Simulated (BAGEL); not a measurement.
# ROHF/6-31G(d) (density fitting with qzvpp-jkfit, spherical functions) run of C2H5BN (SMILES B[N]C=C)

Aim: the vertical doublet–quartet gap of C2H5BN at ROHF/6-31G* (density fitting with qzvpp-jkfit, spherical functions), from 2 runs. 

The results are computed with BAGEL 1.2.2.

1 further run of the same task is left out (set aside as unsound or not needed).

## Step 1: The molecule

C2H5BN has 9 atoms, charge 0, and is taken as a doublet. SMILES: `B[N]C=C`. The shape is that of a PBE0-D4/def2-TZVP optimisation.

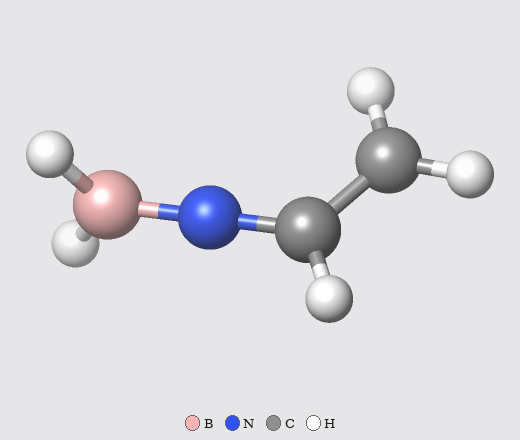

The structure, seen from a chosen angle (boron pink, nitrogen blue, carbon grey, hydrogen white).

## Step 2: A single-point energy at ROHF/6-31G(d) (density fitting with qzvpp-jkfit, spherical functions)

job.json reads:

```json
{ "bagel" : [

{
  "title" : "molecule",
  "basis" : "6-31gs.json",
  "df_basis" : "qzvpp-jkfit",
  "angstrom" : true,
  "geometry" : [
    { "atom" : "B", "xyz" : [   -0.864600,    1.674800,   -0.110400 ] },
    { "atom" : "N", "xyz" : [   -0.486400,    0.387700,   -0.106200 ] },
    { "atom" : "C", "xyz" : [   -0.126200,   -0.844400,   -0.102100 ] },
    { "atom" : "C", "xyz" : [    1.161000,   -1.270600,    0.212300 ] },
    { "atom" : "H", "xyz" : [   -1.300900,    2.164000,    0.896800 ] },
    { "atom" : "H", "xyz" : [   -0.758900,    2.316900,   -1.120700 ] },
    { "atom" : "H", "xyz" : [   -0.871400,   -1.601800,   -0.359600 ] },
    { "atom" : "H", "xyz" : [    1.410600,   -2.323300,    0.200400 ] },
    { "atom" : "H", "xyz" : [    1.925400,   -0.549500,    0.472300 ] }
  ]
},
{ "title" : "rohf", "charge" : 0, "nopen" : 1 },
{ "title" : "print", "file" : "orbitals.molden", "orbitals" : true }

]}
```

The basis set 6-31G* is read from a file made from the Basis Set Exchange's data (not shown).

Launch:

```bash
$ BAGEL_NUM_THREADS=1 BAGEL job.json > job.out
```

Standard output:

```text
* using 1 threads per process

  ===============================================================
  ===============================================================

  *** Geometry ***

  { "atom" : "B", "xyz" : [     -1.633857,      3.164913,     -0.208626 ] },
  { "atom" : "N", "xyz" : [     -0.919163,      0.732647,     -0.200689 ] },
  { "atom" : "C", "xyz" : [     -0.238483,     -1.595685,     -0.192941 ] },
  { "atom" : "C", "xyz" : [      2.193972,     -2.401086,      0.401189 ] },
  { "atom" : "H", "xyz" : [     -2.458345,      4.089367,      1.694706 ] },
  { "atom" : "H", "xyz" : [     -1.434113,      4.378306,     -2.117816 ] },
  { "atom" : "H", "xyz" : [     -1.646707,     -3.026963,     -0.679546 ] },
  { "atom" : "H", "xyz" : [      2.665648,     -4.390401,      0.378701 ] },
  { "atom" : "H", "xyz" : [      3.638479,     -1.038405,      0.892518 ] },

  Number of auxiliary basis functions:      392

  Since a DF basis is specified, we compute 2- and 3-index integrals:
    o Being stored without compression. Storage requirement is 0.014 GB

  Number of basis functions:       66
  Number of electrons      :       29

    * METHOD: MOLECULE                             0.14

  *** Open-shell HF ***

  === Nuclear Repulsion ===
    97.1167409139

      * DIIS with orbital gradients will be used.

  === ROHF iteration (6-31gs.json) ===
      0       -157.54705144          0.04523766           0.05
      1       -157.65166934          0.03277875           0.05
      2       -157.68167164          0.02495183           0.05
      3       -157.72716172          0.00231238           0.05
      4       -157.72787949          0.00097430           0.05
      5       -157.72844431          0.00075387           0.05
      6       -157.72892386          0.00062988           0.05
      7       -157.72936884          0.00037308           0.05
      8       -157.72966940          0.00012107           0.05
      9       -157.73000030          0.00003554           0.05
     10       -157.73001967          0.00001964           0.05
     11       -157.72999868          0.00000585           0.05
     12       -157.73000921          0.00000211           0.05
     13       -157.73000847          0.00000122           0.05
     14       -157.73000923          0.00000057           0.05
     15       -157.73000918          0.00000028           0.05
     16       -157.73000917          0.00000005           0.05
     17       -157.73000910          0.00000003           0.05
     18       -157.73000909          0.00000001           0.05
     19       -157.73000909          0.00000001           0.05
    * SCF iteration converged.

    * S^2 (ROHF) is 0.7500

    * Permanent dipole moment:
           (   -0.481126,     1.038961,    -0.051186) a.u.

    * METHOD: ROHF                                 1.12

    * METHOD: PRINT                                0.01

  ===============================================================
```

Wall time 1.4 s (1 thread of Arm Neoverse V1, shared host); peak memory 0.081 GiB.

## Step 3: The quartet at the same level

hf.json reads:

```json
{ "bagel": [

{
  "title": "molecule",
  "basis": "6-31gs.json",
  "df_basis": "qzvpp-jkfit",
  "angstrom": true,
  "geometry": [
    { "atom": "B", "xyz": [   -0.864600,    1.674800,   -0.110400 ] },
    { "atom": "N", "xyz": [   -0.486400,    0.387700,   -0.106200 ] },
    { "atom": "C", "xyz": [   -0.126200,   -0.844400,   -0.102100 ] },
    { "atom": "C", "xyz": [    1.161000,   -1.270600,    0.212300 ] },
    { "atom": "H", "xyz": [   -1.300900,    2.164000,    0.896800 ] },
    { "atom": "H", "xyz": [   -0.758900,    2.316900,   -1.120700 ] },
    { "atom": "H", "xyz": [   -0.871400,   -1.601800,   -0.359600 ] },
    { "atom": "H", "xyz": [    1.410600,   -2.323300,    0.200400 ] },
    { "atom": "H", "xyz": [    1.925400,   -0.549500,    0.472300 ] }
  ]
},
{
  "title": "rohf",
  "nopen": 3
},
{
  "title": "print",
  "file": "orbitals.molden",
  "orbitals": true
}

]}
```

The basis set 6-31G* is read from a file made from the Basis Set Exchange's data (not shown).

Launch:

```bash
$ BAGEL_NUM_THREADS=1 BAGEL hf.json > hf.out
```

Standard output:

```text
* using 1 threads per process

  ===============================================================
  ===============================================================

  *** Geometry ***

  { "atom" : "B", "xyz" : [     -1.633857,      3.164913,     -0.208626 ] },
  { "atom" : "N", "xyz" : [     -0.919163,      0.732647,     -0.200689 ] },
  { "atom" : "C", "xyz" : [     -0.238483,     -1.595685,     -0.192941 ] },
  { "atom" : "C", "xyz" : [      2.193972,     -2.401086,      0.401189 ] },
  { "atom" : "H", "xyz" : [     -2.458345,      4.089367,      1.694706 ] },
  { "atom" : "H", "xyz" : [     -1.434113,      4.378306,     -2.117816 ] },
  { "atom" : "H", "xyz" : [     -1.646707,     -3.026963,     -0.679546 ] },
  { "atom" : "H", "xyz" : [      2.665648,     -4.390401,      0.378701 ] },
  { "atom" : "H", "xyz" : [      3.638479,     -1.038405,      0.892518 ] },

  Number of auxiliary basis functions:      392

  Since a DF basis is specified, we compute 2- and 3-index integrals:
    o Being stored without compression. Storage requirement is 0.014 GB

  Number of basis functions:       66
  Number of electrons      :       29

    * METHOD: MOLECULE                             0.14

  *** Open-shell HF ***

  === Nuclear Repulsion ===
    97.1167409139

      * DIIS with orbital gradients will be used.

  === ROHF iteration (6-31gs.json) ===
      0       -157.27392113          0.04519435           0.05
      1       -157.38137670          0.03919531           0.05
      2       -157.42918214          0.03336581           0.05
      3       -157.52059676          0.00388364           0.05
      4       -157.52478470          0.00165732           0.05
      5       -157.52588270          0.00074149           0.05
      6       -157.52616566          0.00037343           0.05
      7       -157.52631093          0.00031960           0.05
      8       -157.52641303          0.00027497           0.05
      9       -157.52639919          0.00016762           0.05
     10       -157.52665027          0.00006938           0.05
     11       -157.52674747          0.00003764           0.05
     12       -157.52676334          0.00001918           0.05
     13       -157.52675912          0.00000862           0.05
     14       -157.52678256          0.00000328           0.05
     15       -157.52678081          0.00000159           0.05
     16       -157.52678053          0.00000079           0.05
     17       -157.52678019          0.00000037           0.05
     18       -157.52678005          0.00000015           0.05
     19       -157.52678002          0.00000010           0.05
     20       -157.52678000          0.00000007           0.05
     21       -157.52678000          0.00000005           0.05
     22       -157.52678000          0.00000003           0.05
     23       -157.52678001          0.00000002           0.05
     24       -157.52678002          0.00000002           0.05
     25       -157.52678002          0.00000001           0.05
     26       -157.52678002          0.00000001           0.05
    * SCF iteration converged.

    * S^2 (ROHF) is 3.7500

    * Permanent dipole moment:
           (   -1.111616,     2.739458,    -0.092190) a.u.

    * METHOD: ROHF                                 1.46

    * METHOD: PRINT                                0.01

  ===============================================================
```

Wall time 1.7 s (1 thread of Arm Neoverse V1, shared host); peak memory 0.081 GiB.

## Step 4: Summary of results

At ROHF/6-31G* (density fitting with qzvpp-jkfit, spherical functions):

| quantity | value |
| --- | --- |
| doublet: total energy | -157.73001 Eh |
| doublet: dipole moment | 2.91 D |
| doublet: ⟨S²⟩ | 0.750 |
| quartet: total energy | -157.52678 Eh |
| quartet: dipole moment | 7.52 D |
| quartet: ⟨S²⟩ | 3.750 |
| vertical energy of the quartet above the doublet | 5.530 eV |

**Reading.** At this shape the quartet lies 5.53 eV (534 kJ/mol) above the doublet.
